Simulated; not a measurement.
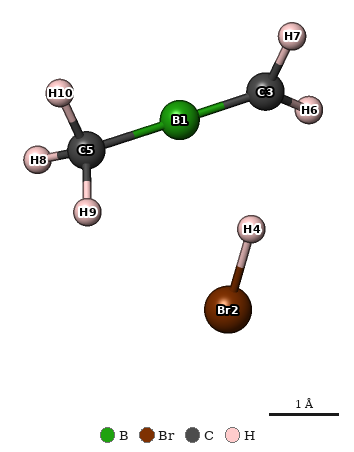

This is the input geometry for a relaxation of C2H6BBr (started from a transition state, displaced along its imaginary mode). The picture is a ball-and-stick view, seen at a tilt.

Theory: RKS PBE0-D4/def2-TZVP.

Input file:
```yaml
crystal:
  periodic: [false, false, false]
  atoms:
    - {symbol: B, position_ang: [-0.171495, 0.292061, 0.305963]}
    - {symbol: Br, position_ang: [0.129199, -1.054684, -2.410567]}
    - {symbol: C, position_ang: [-0.418895, 1.471890, -0.343335]}
    - {symbol: H, position_ang: [0.379678, 0.039929, -1.532364]}
    - {symbol: C, position_ang: [0.226173, -0.969258, 1.082854]}
    - {symbol: H, position_ang: [-0.954414, 1.684491, -1.273740]}
    - {symbol: H, position_ang: [-0.090125, 2.358671, 0.222552]}
    - {symbol: H, position_ang: [-0.603606, -1.702041, 1.080463]}
    - {symbol: H, position_ang: [1.142361, -1.459491, 0.734399]}
    - {symbol: H, position_ang: [0.361123, -0.661668, 2.133776]}
basis:
  gaussian: {orbitals: def2-TZVP}
hamiltonian: {xc: pbe0, dispersion: d4}
relax: {f_tol: 0.005, max_steps: 200}
```

Launched with:
```bash
dft run in.yaml --threads 4 --pin off --events-out ev --progress --plain --max-ram 9574MiB
```

### Predict the outcome.

Over 21 accepted moves (26 points after the start) the energy falls by 0.243 eV. Largest force component: 1.3 eV/Å at the start, 0.0049 eV/Å at the end. The line search rejected the trial steps at points 2, 8, 10, 15, 25 of the run, counted from 0. The forces were under the threshold at step 16 (counted from 0), but the run went on from there. The atom that moves furthest after the best rigid fit is H7 (0.89 Å). By element the largest moves are H 0.89 Å, Br 0.79 Å, C 0.23 Å, B 0.20 Å. Near-neighbour distances that change, for instance: B1–Br2 3.047 → 3.653 Å, Br2–H4 1.426 → 1.478 Å, B1–C5 1.534 → 1.516 Å, B1–C3 1.369 → 1.386 Å. Among the angles between lasting bonds that change: B1–C3–H7 113.3° → 122.3°, B1–C3–H6 131.2° → 122.2°, B1–C5–H10 106.6° → 113.9°. The run took 65 s on 4 threads of Arm Neoverse V2 (shared host).

Step by step:

| step | E − E(0), eV | largest force component, eV/Å | note |
| --- | --- | --- | --- |
| 0 | 0.0000 | 1.2921 |  |
| 1 | -0.1142 | 0.5896 |  |
| 2 | -0.0781 | 1.0076 | rejected |
| 3 | -0.1400 | 0.4114 |  |
| 4 | -0.1615 | 0.3270 |  |
| 5 | -0.1831 | 0.3048 |  |
| 6 | -0.1934 | 0.6748 |  |
| 7 | -0.2294 | 0.4583 |  |
| 8 | -0.1906 | 1.1412 | rejected |
| 9 | -0.2411 | 0.0770 |  |
| 10 | -0.2402 | 0.1337 | rejected |
| 11 | -0.2423 | 0.0505 |  |
| 12 | -0.2429 | 0.0294 |  |
| 13 | -0.2433 | 0.0260 |  |
| 14 | -0.2433 | 0.0154 |  |
| 15 | -0.2433 | 0.0275 | rejected |
| 16 | -0.2434 | 0.0042 |  |
| 17 | -0.2434 | 0.0153 |  |
| 18 | -0.2434 | 0.0191 |  |
| 19 | -0.2434 | 0.0135 |  |
| 20 | -0.2434 | 0.0055 |  |
| 21 | -0.2434 | 0.0073 |  |
| 22 | -0.2434 | 0.0077 |  |
| 23 | -0.2435 | 0.0081 |  |
| 24 | -0.2435 | 0.0080 |  |
| 25 | -0.2435 | 0.0100 | rejected |
| 26 | -0.2435 | 0.0049 |  |

Final geometry:

```xyz
10

B    -0.1287    0.2987    0.5041
Br    0.5937   -0.6946   -2.9368
C    -0.4072    1.3772   -0.3211
H     0.1765    0.1237   -1.7788
C     0.1741   -0.9512    1.3060
H    -1.4041    1.5692   -0.7065
H     0.3244    2.1515   -0.5318
H    -0.6898   -1.6205    1.2015
H     1.0331   -1.4875    0.8928
H     0.3281   -0.7667    2.3705
```

The end point in the same view:

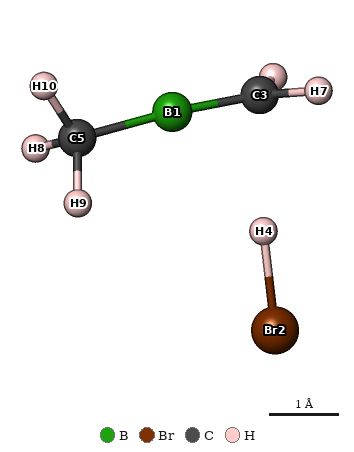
